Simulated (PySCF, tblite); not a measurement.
# C5H8N2: protonation, part 2 of 3

tblite 0.8.0 and PySCF 2.14.0. Atoms count from 0. The steps go on from the part before.

## (10) Single point (C₅H₈N₂): wB97X-D3(BJ)/def2-TZVP in chloroform

Geometry: PBE0-D3(BJ)/def2-SVP.

What the job is given:

```
{"job": {"kind": "sp", "xc": "wB97X", "basis": "def2-TZVP", "d3": "d3bj", "grid": 2, "solvent": "chloroform"}, "charge": 0, "multiplicity": 1}
C     -1.819636    -0.738259    -0.063270
C     -0.334240    -0.760745    -0.016936
N      0.417652    -1.838623     0.002639
C      1.708309    -1.395219     0.044658
C      1.741575    -0.022905     0.051055
N      0.426119     0.376499     0.011290
C     -0.063108     1.729880     0.003281
H     -2.200144    -0.218834    -0.958408
H     -2.255755    -0.240713     0.818880
H     -2.175541    -1.775187    -0.087036
H      2.552943    -2.082977     0.068012
H      2.559720     0.693157     0.079328
H     -0.660734     1.931644    -0.899158
H     -0.688006     1.933819     0.886742
H      0.786825     2.423365     0.015095
```

What it wrote:

```text
final grid: 121000 points
cycle   1  E = -305.1038959660  dE = -1.068e-03  |g| = 3.098e-02  |ddm| = 1.840e-01
cycle   2  E = -305.1039278006  dE = -3.183e-05  |g| = 3.345e-02  |ddm| = 9.495e-02
cycle   3  E = -305.1041640902  dE = -2.363e-04  |g| = 3.795e-03  |ddm| = 2.014e-02
cycle   4  E = -305.1041707266  dE = -6.636e-06  |g| = 1.833e-03  |ddm| = 2.009e-02
cycle   5  E = -305.1041720155  dE = -1.289e-06  |g| = 4.565e-04  |ddm| = 9.022e-03
cycle   6  E = -305.1041720880  dE = -7.245e-08  |g| = 1.582e-04  |ddm| = 2.056e-03
cycle   7  E = -305.1041720964  dE = -8.420e-09  |g| = 4.960e-05  |ddm| = 5.320e-04
converged SCF energy = -305.1041720964
```

Run time: 21 s. Hardware: 1 thread of Arm Neoverse V2, shared host; peak memory 1.4 GiB.

## (11) Single point (C5H9N2+, Cc1[nH+]ccn1C): wB97X-D3(BJ)/def2-TZVP in chloroform

Geometry: PBE0-D3(BJ)/def2-SVP.

What the job is given:

```
{"job": {"kind": "sp", "xc": "wB97X", "basis": "def2-TZVP", "d3": "d3bj", "grid": 2, "solvent": "chloroform"}, "charge": 1, "multiplicity": 1}
C     -1.831335    -0.764366    -0.070999
C     -0.355383    -0.737302    -0.024318
N      0.466993    -1.792730    -0.005827
C      1.776796    -1.381945     0.038718
C      1.745396    -0.021653     0.047832
N      0.419250     0.355850     0.008426
C     -0.074127     1.724290     0.004923
H     -2.204558    -0.241463    -0.965207
H     -2.260387    -0.269713     0.814261
H     -2.199344    -1.797385    -0.099129
H      2.611921    -2.076820     0.059754
H      2.553529     0.704513     0.078696
H     -0.669449     1.911348    -0.898934
H     -0.686413     1.910687     0.897690
H      0.782813     2.406447     0.012684
H      0.152750    -2.758431    -0.023494
```

What it wrote:

```text
final grid: 126376 points
cycle   1  E = -305.5569932740  dE = -3.631e-04  |g| = 1.230e-02  |ddm| = 1.460e-01
cycle   2  E = -305.5570171273  dE = -2.385e-05  |g| = 1.001e-02  |ddm| = 3.464e-02
cycle   3  E = -305.5570403229  dE = -2.320e-05  |g| = 1.374e-03  |ddm| = 6.999e-03
cycle   4  E = -305.5570412472  dE = -9.243e-07  |g| = 4.465e-04  |ddm| = 5.363e-03
cycle   5  E = -305.5570413130  dE = -6.571e-08  |g| = 2.467e-04  |ddm| = 8.782e-04
cycle   6  E = -305.5570413280  dE = -1.509e-08  |g| = 4.822e-05  |ddm| = 1.915e-04
cycle   7  E = -305.5570413296  dE = -1.545e-09  |g| = 2.382e-05  |ddm| = 1.100e-04
converged SCF energy = -305.5570413296
```

Wall time 22 s (1 thread of Arm Neoverse V2, shared host); peak memory 1.4 GiB.

## (12) Single point (C₅H₈N₂): wB97X-D3(BJ)/def2-TZVP in tetrahydrofuran

Geometry: PBE0-D3(BJ)/def2-SVP.

What the job is given:

```
{"job": {"kind": "sp", "xc": "wB97X", "basis": "def2-TZVP", "d3": "d3bj", "grid": 2, "solvent": "tetrahydrofuran"}, "charge": 0, "multiplicity": 1}
C     -1.819636    -0.738259    -0.063270
C     -0.334240    -0.760745    -0.016936
N      0.417652    -1.838623     0.002639
C      1.708309    -1.395219     0.044658
C      1.741575    -0.022905     0.051055
N      0.426119     0.376499     0.011290
C     -0.063108     1.729880     0.003281
H     -2.200144    -0.218834    -0.958408
H     -2.255755    -0.240713     0.818880
H     -2.175541    -1.775187    -0.087036
H      2.552943    -2.082977     0.068012
H      2.559720     0.693157     0.079328
H     -0.660734     1.931644    -0.899158
H     -0.688006     1.933819     0.886742
H      0.786825     2.423365     0.015095
```

What it wrote:

```text
final grid: 121000 points
cycle   1  E = -305.1052786454  dE = -1.412e-03  |g| = 3.471e-02  |ddm| = 2.083e-01
cycle   2  E = -305.1053430435  dE = -6.440e-05  |g| = 3.668e-02  |ddm| = 1.114e-01
cycle   3  E = -305.1056283532  dE = -2.853e-04  |g| = 4.566e-03  |ddm| = 2.243e-02
cycle   4  E = -305.1056386539  dE = -1.030e-05  |g| = 2.168e-03  |ddm| = 2.594e-02
cycle   5  E = -305.1056404536  dE = -1.800e-06  |g| = 5.181e-04  |ddm| = 1.079e-02
cycle   6  E = -305.1056405479  dE = -9.425e-08  |g| = 1.835e-04  |ddm| = 2.389e-03
cycle   7  E = -305.1056405591  dE = -1.123e-08  |g| = 5.678e-05  |ddm| = 6.368e-04
cycle   8  E = -305.1056405607  dE = -1.613e-09  |g| = 1.950e-05  |ddm| = 2.447e-04
converged SCF energy = -305.1056405607
```

It took 22 s on 1 thread of Arm Neoverse V2, shared host; peak memory 1.4 GiB.

## (13) Single point (C5H9N2+, Cc1[nH+]ccn1C): wB97X-D3(BJ)/def2-TZVP in tetrahydrofuran

Geometry: PBE0-D3(BJ)/def2-SVP.

What the job is given:

```
{"job": {"kind": "sp", "xc": "wB97X", "basis": "def2-TZVP", "d3": "d3bj", "grid": 2, "solvent": "tetrahydrofuran"}, "charge": 1, "multiplicity": 1}
C     -1.831335    -0.764366    -0.070999
C     -0.355383    -0.737302    -0.024318
N      0.466993    -1.792730    -0.005827
C      1.776796    -1.381945     0.038718
C      1.745396    -0.021653     0.047832
N      0.419250     0.355850     0.008426
C     -0.074127     1.724290     0.004923
H     -2.204558    -0.241463    -0.965207
H     -2.260387    -0.269713     0.814261
H     -2.199344    -1.797385    -0.099129
H      2.611921    -2.076820     0.059754
H      2.553529     0.704513     0.078696
H     -0.669449     1.911348    -0.898934
H     -0.686413     1.910687     0.897690
H      0.782813     2.406447     0.012684
H      0.152750    -2.758431    -0.023494
```

What it wrote:

```text
final grid: 126376 points
cycle   1  E = -305.5640309098  dE = -4.745e-04  |g| = 1.388e-02  |ddm| = 1.639e-01
cycle   2  E = -305.5640639641  dE = -3.305e-05  |g| = 1.106e-02  |ddm| = 4.008e-02
cycle   3  E = -305.5640924303  dE = -2.847e-05  |g| = 1.634e-03  |ddm| = 7.946e-03
cycle   4  E = -305.5640937757  dE = -1.345e-06  |g| = 5.018e-04  |ddm| = 6.468e-03
cycle   5  E = -305.5640938616  dE = -8.589e-08  |g| = 2.773e-04  |ddm| = 9.905e-04
cycle   6  E = -305.5640938809  dE = -1.926e-08  |g| = 5.594e-05  |ddm| = 2.156e-04
cycle   7  E = -305.5640938830  dE = -2.113e-09  |g| = 2.726e-05  |ddm| = 1.306e-04
converged SCF energy = -305.5640938830
```

It took 23 s on 1 thread of Arm Neoverse V2, shared host; peak memory 1.4 GiB.

## (14) Geometry optimisation with GFN2-xTB

This step treats C₅H₉N₂+, `CC1=NC=C[N@H+]1C`.

What the job is given:

```
{"job": {"kind": "relax", "xc": "GFN2-xTB", "basis": "xTB"}, "charge": 1, "multiplicity": 1}
C     -1.803400    -0.744400    -0.068600
C     -0.345000    -0.752100    -0.040000
N      0.435100    -1.846200     0.005800
C      1.705800    -1.380600     0.024100
C      1.738400    -0.026700     0.062400
N      0.415100     0.374800     0.002500
C     -0.062700     1.735700    -0.007700
H     -2.188700    -0.209800    -0.953400
H     -2.246700    -0.247600     0.817700
H     -2.184900    -1.777900    -0.081700
H      2.546000    -2.086900     0.061100
H      2.551300     0.686400     0.079200
H     -0.671900     1.934000    -0.882600
H     -0.680600     1.931900     0.877900
H      0.779400     2.440300     0.015600
H      0.461800     0.270200     1.065800
```

What it wrote:

```text
step      E/eV     max force
  0    -561.14636    4.828
  1    -561.62270    1.755
  2    -561.75026    1.660
  3    -561.84529    1.314
  4    -561.95515    0.840
  5    -562.00490    0.812
  6    -562.07376    0.859
  7    -562.12476    0.771
  8    -562.16759    0.490
  9    -562.19872    0.475
 10    -562.22950    0.435
 11    -562.26107    0.381
 12    -562.28599    0.427
 13    -562.30959    0.397
 14    -562.33552    0.401
 15    -562.36350    0.512
 16    -562.39347    0.538
 17    -562.41946    0.440
 18    -562.43576    0.281
 19    -562.44499    0.219
 20    -562.45184    0.200
 21    -562.45644    0.165
 22    -562.46023    0.179
 23    -562.46460    0.248
 24    -562.47104    0.212
 25    -562.47858    0.259
 26    -562.48469    0.220
 27    -562.49104    0.215
 28    -562.49769    0.227
 29    -562.50491    0.208
 30    -562.51132    0.256
 31    -562.51684    0.195
 32    -562.52180    0.155
 33    -562.52608    0.224
 34    -562.53050    0.205
 35    -562.53470    0.161
 36    -562.53739    0.141
 37    -562.53882    0.090
 38    -562.53973    0.065
 39    -562.54067    0.075
 40    -562.54178    0.117
 41    -562.54295    0.127
 42    -562.54410    0.106
 43    -562.54529    0.080
 44    -562.54660    0.088
 45    -562.54800    0.087
 46    -562.54960    0.114
 47    -562.55146    0.148
 48    -562.55395    0.169
 49    -562.55626    0.118
 50    -562.55826    0.110
 51    -562.55934    0.097
 52    -562.56046    0.078
 53    -562.56135    0.059
 54    -562.56204    0.056
 55    -562.56245    0.044
 56    -562.56275    0.043
 57    -562.56297    0.041
 58    -562.56318    0.034
 59    -562.56334    0.031
 60    -562.56348    0.033
 61    -562.56358    0.026
 62    -562.56364    0.019
 63    -562.56368    0.017
 64    -562.56372    0.017
 65    -562.56376    0.016
 66    -562.56380    0.018
 67    -562.56383    0.020
 68    -562.56388    0.023
 69    -562.56395    0.024
 70    -562.56404    0.023
 71    -562.56414    0.023
 72    -562.56420    0.018
 73    -562.56422    0.010
 74    -562.56424    0.008
```

Along the way: (not every step is listed)

```
step  energy from step 0 (eV)  largest force (eV/Å)
   0                   0.0000                4.8279
   1                  -0.4763                1.7551
   2                  -0.6039                1.6596
   3                  -0.6989                1.3144
   4                  -0.8088                0.8399
   5                  -0.8585                0.8117
   6                  -0.9274                0.8587
   7                  -0.9784                0.7710
   8                  -1.0212                0.4903
  14                  -1.1892                0.4007
  20                  -1.3055                0.2002
  26                  -1.3383                0.2204
  32                  -1.3754                0.1549
  38                  -1.3934                0.0652
  44                  -1.4002                0.0880
  50                  -1.4119                0.1102
  56                  -1.4164                0.0432
  62                  -1.4173                0.0188
  68                  -1.4175                0.0226
  69                  -1.4176                0.0244
  70                  -1.4177                0.0228
  71                  -1.4178                0.0227
  72                  -1.4178                0.0177
  73                  -1.4179                0.0101
  74                  -1.4179                0.0081
```

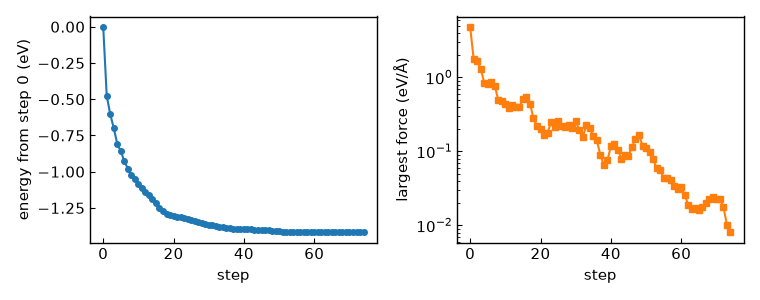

Energy and force, step by step.

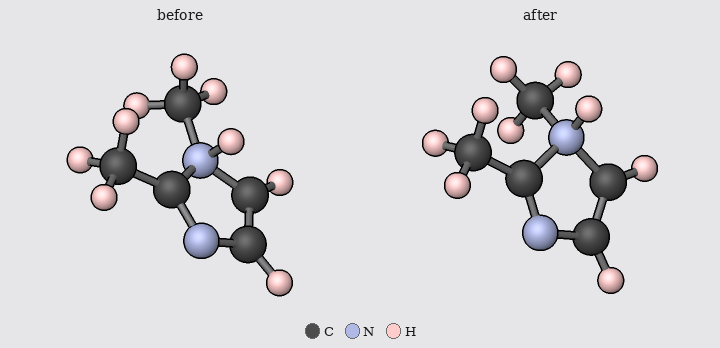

Before and after, at one scale.

Distances of close pairs at the start and the end, largest changes first:

```
  bond  before (Å)  after (Å)  change (Å)
 C1–N5       1.360      1.534      +0.174
 C1–N2       1.345      1.255      -0.090
 C4–N5       1.384      1.456      +0.072
N5–H15       1.069      1.028      -0.042
 N2–C3       1.353      1.392      +0.038
 N5–C6       1.442      1.477      +0.035
C3–H10       1.098      1.073      -0.025
 C0–H8       1.109      1.088      -0.020
```

The final coordinates are the input of the step that follows.

## (15) Vibrational analysis with GFN2-xTB

What the job is given:

```
{"job": {"kind": "ir", "xc": "GFN2-xTB", "basis": "xTB"}, "charge": 1, "multiplicity": 1}
C     -1.865344    -0.782671     0.114891
C     -0.406327    -0.801263     0.046024
N      0.363804    -1.691393    -0.388008
C      1.685623    -1.269624    -0.280313
C      1.755877    -0.048551     0.258709
N      0.400622     0.410174     0.529790
C      0.045475     1.678793    -0.138436
H     -2.280457    -0.208389    -0.716024
H     -2.228518    -0.348242     1.044453
H     -2.231443    -1.802963     0.022819
H      2.475005    -1.916601    -0.611823
H      2.594874     0.578452     0.481477
H      0.175085     1.563310    -1.213853
H     -0.989502     1.939197     0.075522
H      0.694478     2.480312     0.211166
H      0.259719     0.520546     1.541746
```

What it wrote:

```text
mode    cm-1     km/mol
  1      99.0      1.05
  2     142.5      1.06
  3     201.4      0.15
  4     238.1      0.14
  5     288.9      4.24
  6     357.7      3.24
  7     537.1      8.14
  8     590.0     10.59
  9     613.6     31.46
 10     682.9     20.39
 11     759.1     21.69
 12     806.4      7.96
 13     874.0     11.63
 14     941.9      1.56
 15     978.6      6.09
 16     980.3     33.74
 17    1036.9     40.75
 18    1051.5     29.96
 19    1062.8     77.48
 20    1083.2     21.78
 21    1112.0      9.69
 22    1151.7      3.41
 23    1167.7     47.93
 24    1229.5     34.12
 25    1237.8     25.98
 26    1380.9     78.10
 27    1401.0     33.89
 28    1412.5      2.58
 29    1421.0     34.30
 30    1445.7     14.79
 31    1451.0     19.00
 32    1569.9      3.11
 33    1719.5    166.05
 34    2987.7      2.92
 35    3032.1      0.89
 36    3045.2      0.41
 37    3050.6      0.45
 38    3051.5      0.30
 39    3057.6     10.33
 40    3164.3     22.76
 41    3187.6     12.48
 42    3192.3     43.97
ZPE 351.672  H(298)-E 373.372  G(298)-E 270.458 kJ/mol  S 345.17 J/(mol K)
```

The strongest bands and the atoms that carry them (share of the mass-weighted mode):

```
cm⁻¹  km/mol                                 atoms
1037    40.8           H15 22 %, H14 11 %, C1 11 %
1063    77.5  H10 35 %, H9 12 %, H15 11 %, C1 10 %
1168    47.9            C1 25 %, N2 17 %, H10 12 %
1230    34.1            H15 24 %, C3 21 %, N2 13 %
1381    78.1    H7 34 %, H8 25 %, H9 21 %, C0 19 %
1421    34.3             H9 47 %, H8 26 %, H7 18 %
1720   166.1                      C1 61 %, N2 33 %
3192    44.0                              H15 89 %
```

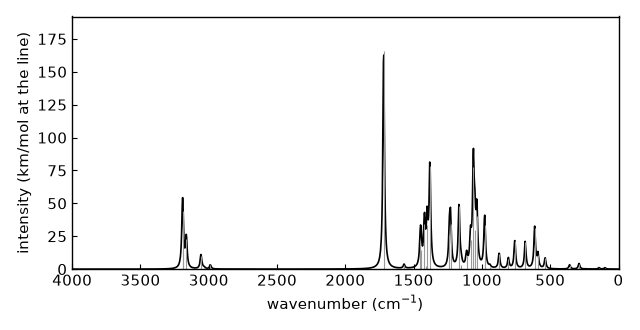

The infrared spectrum from these modes, unscaled. Lines are broadened to a width of 14 cm⁻¹ (Lorentzian).

## (16) Geometry optimisation at PBE0-D3(BJ)/def2-SVP

This step treats C₅H₉N₂+, `CC1=NC=C[N@H+]1C`.

The job, as its differences from that of step 15:

```diff
@@ -1,2 +1,2 @@
-{"job": {"kind": "ir", "xc": "GFN2-xTB", "basis": "xTB"}, "charge": 1, "multiplicity": 1}
+{"job": {"xc": "PBE0", "basis": "def2-SVP", "d3": "d3bj", "grid": 1, "kind": "geom"}, "charge": 1, "multiplicity": 1}
 C     -1.865344    -0.782671     0.114891
```

What it wrote:

```text
step   0  E = -304.58935636  max force = 0.012599
step   1  E = -304.59154694  max force = 0.002982
step   2  E = -304.59161723  max force = 0.000301
step   3  E = -304.59165892  max force = 0.001124
step   4  E = -304.59167684  max force = 0.000608
step   5  E = -304.59167952  max force = 0.000107
optimisation converged
```

It took 43 s on 1 thread of Arm Neoverse V2, shared host; peak memory 0.64 GiB.

Relaxation path:

```
step  energy from step 0 (eV)  largest force component (eV/Å)
   0                   0.0000                          0.6479
   1                  -0.0596                          0.1533
   2                  -0.0615                          0.0155
   3                  -0.0627                          0.0578
   4                  -0.0631                          0.0313
   5                  -0.0632                          0.0055
```

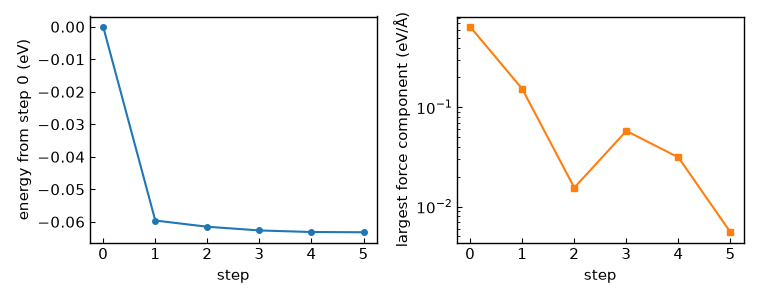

Energy and force, step by step.

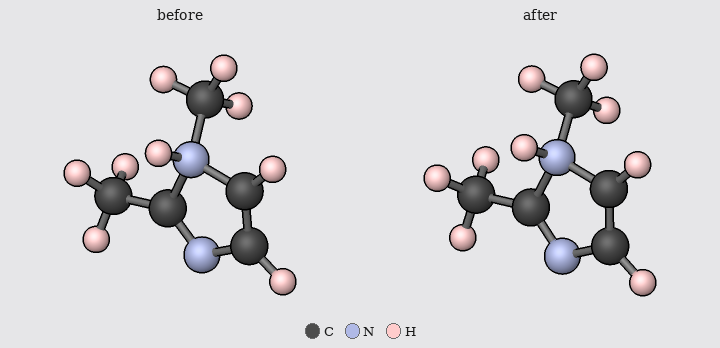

Before and after, at one scale.

Distances of close pairs at the start and the end, largest changes first:

```
  bond  before (Å)  after (Å)  change (Å)
 N5–C6       1.477      1.497      +0.019
C4–H11       1.071      1.088      +0.017
C3–H10       1.073      1.090      +0.017
 C1–N5       1.534      1.519      -0.015
 N2–C3       1.392      1.405      +0.014
 C0–H8       1.088      1.101      +0.013
 C0–C1       1.461      1.474      +0.013
 C1–N2       1.255      1.265      +0.011
```

The next job starts from the end point, and lists it.

```
                         at the end point                value
  point group (found at 0.08 Å tolerance)                   C1
rotational constants (GHz, main isotopes)  3.709, 3.203, 1.878
```

## (17) Single point (C₅H₉N₂+, CC1=NC=C[N@H+]1C): wB97X-D3(BJ)/def2-TZVP

Geometry: PBE0-D3(BJ)/def2-SVP.

What the job is given:

```
{"job": {"kind": "sp", "xc": "wB97X", "basis": "def2-TZVP", "d3": "d3bj", "grid": 2}, "charge": 1, "multiplicity": 1}
C     -1.874332    -0.778364     0.163152
C     -0.402364    -0.803379     0.095735
N      0.378941    -1.740980    -0.238134
C      1.705263    -1.288704    -0.134104
C      1.770359    -0.019382     0.286799
N      0.394286     0.433407     0.472234
C      0.033899     1.661584    -0.303425
H     -2.302524    -0.084037    -0.577901
H     -2.235843    -0.481235     1.160249
H     -2.237370    -1.789137    -0.059733
H      2.535458    -1.950086    -0.381370
H      2.598849     0.657642     0.485122
H      0.170441     1.443374    -1.369661
H     -1.009501     1.924033    -0.091351
H      0.696515     2.479258     0.004472
H      0.226661     0.615531     1.474739
```

What it wrote:

```text
coarse grid: 13136 points
cycle   1  E = -305.3172258952  dE =  1.729e+00  |g| = 6.554e-01  |ddm| = 2.899e+00
cycle   2  E = -305.3034534482  dE =  1.377e-02  |g| = 8.029e-01  |ddm| = 9.493e-01
cycle   3  E = -305.4313905704  dE = -1.279e-01  |g| = 7.328e-02  |ddm| = 4.333e-01
cycle   4  E = -305.4325735215  dE = -1.183e-03  |g| = 4.050e-02  |ddm| = 1.040e-01
cycle   5  E = -305.4329419190  dE = -3.684e-04  |g| = 9.595e-03  |ddm| = 4.213e-02
cycle   6  E = -305.4329720674  dE = -3.015e-05  |g| = 3.555e-03  |ddm| = 1.384e-02
cycle   7  E = -305.4329769548  dE = -4.887e-06  |g| = 1.120e-03  |ddm| = 6.263e-03
final grid: 126376 points
cycle   8  E = -305.4090920574  dE = -6.102e-05  |g| = 2.849e-03  |ddm| = 4.939e-02
cycle   9  E = -305.4090935400  dE = -1.483e-06  |g| = 1.515e-03  |ddm| = 5.230e-03
cycle  10  E = -305.4090940213  dE = -4.813e-07  |g| = 3.994e-04  |ddm| = 1.238e-03
cycle  11  E = -305.4090940549  dE = -3.355e-08  |g| = 2.307e-04  |ddm| = 4.879e-04
cycle  12  E = -305.4090940662  dE = -1.137e-08  |g| = 3.822e-05  |ddm| = 1.770e-04
cycle  13  E = -305.4090940669  dE = -6.712e-10  |g| = 2.311e-05  |ddm| = 6.413e-05
converged SCF energy = -305.4090940669
```

Wall time 25 s (1 thread of Arm Neoverse V2, shared host); peak memory 1.1 GiB.

## (18) Single point (C5H9N2+, CC1=NC=C[N@H+]1C): wB97X-D3(BJ)/def2-TZVP in chloroform

Geometry: PBE0-D3(BJ)/def2-SVP.

The job, as its differences from that of step 17:

```diff
@@ -1,2 +1,2 @@
-{"job": {"kind": "sp", "xc": "wB97X", "basis": "def2-TZVP", "d3": "d3bj", "grid": 2}, "charge": 1, "multiplicity": 1}
+{"job": {"kind": "sp", "xc": "wB97X", "basis": "def2-TZVP", "d3": "d3bj", "grid": 2, "solvent": "chloroform"}, "charge": 1, "multiplicity": 1}
 C     -1.874332    -0.778364     0.163152
```

What it wrote:

```text
final grid: 126376 points
cycle   1  E = -305.4860749552  dE = -1.285e-03  |g| = 3.924e-02  |ddm| = 2.308e-01
cycle   2  E = -305.4860436331  dE =  3.132e-05  |g| = 4.419e-02  |ddm| = 8.516e-02
cycle   3  E = -305.4864515208  dE = -4.079e-04  |g| = 3.375e-03  |ddm| = 2.380e-02
cycle   4  E = -305.4864567123  dE = -5.191e-06  |g| = 1.461e-03  |ddm| = 1.617e-02
cycle   5  E = -305.4864574658  dE = -7.535e-07  |g| = 5.602e-04  |ddm| = 5.741e-03
cycle   6  E = -305.4864575609  dE = -9.512e-08  |g| = 1.253e-04  |ddm| = 1.541e-03
cycle   7  E = -305.4864575670  dE = -6.126e-09  |g| = 4.501e-05  |ddm| = 4.520e-04
converged SCF energy = -305.4864575670
```

Wall time 23 s (1 thread of Arm Neoverse V2, shared host); peak memory 1.4 GiB.

## (19) Single point (C₅H₉N₂+, CC1=NC=C[N@H+]1C): wB97X-D3(BJ)/def2-TZVP in tetrahydrofuran

Geometry: PBE0-D3(BJ)/def2-SVP.

The job, as its differences from that of step 18:

```diff
@@ -1,2 +1,2 @@
-{"job": {"kind": "sp", "xc": "wB97X", "basis": "def2-TZVP", "d3": "d3bj", "grid": 2, "solvent": "chloroform"}, "charge": 1, "multiplicity": 1}
+{"job": {"kind": "sp", "xc": "wB97X", "basis": "def2-TZVP", "d3": "d3bj", "grid": 2, "solvent": "tetrahydrofuran"}, "charge": 1, "multiplicity": 1}
 C     -1.874332    -0.778364     0.163152
```

What it wrote:

```text
final grid: 126376 points
cycle   1  E = -305.4942345410  dE = -1.731e-03  |g| = 4.401e-02  |ddm| = 2.607e-01
cycle   2  E = -305.4942240471  dE =  1.049e-05  |g| = 4.865e-02  |ddm| = 9.966e-02
cycle   3  E = -305.4947187891  dE = -4.947e-04  |g| = 4.112e-03  |ddm| = 2.644e-02
cycle   4  E = -305.4947270013  dE = -8.212e-06  |g| = 1.730e-03  |ddm| = 2.057e-02
cycle   5  E = -305.4947280730  dE = -1.072e-06  |g| = 6.448e-04  |ddm| = 6.789e-03
cycle   6  E = -305.4947282018  dE = -1.288e-07  |g| = 1.484e-04  |ddm| = 1.803e-03
cycle   7  E = -305.4947282107  dE = -8.876e-09  |g| = 5.434e-05  |ddm| = 5.558e-04
converged SCF energy = -305.4947282107
```

Run time: 23 s. Hardware: 1 thread of Arm Neoverse V2, shared host; peak memory 1.4 GiB.

[end of part 2 of 3]
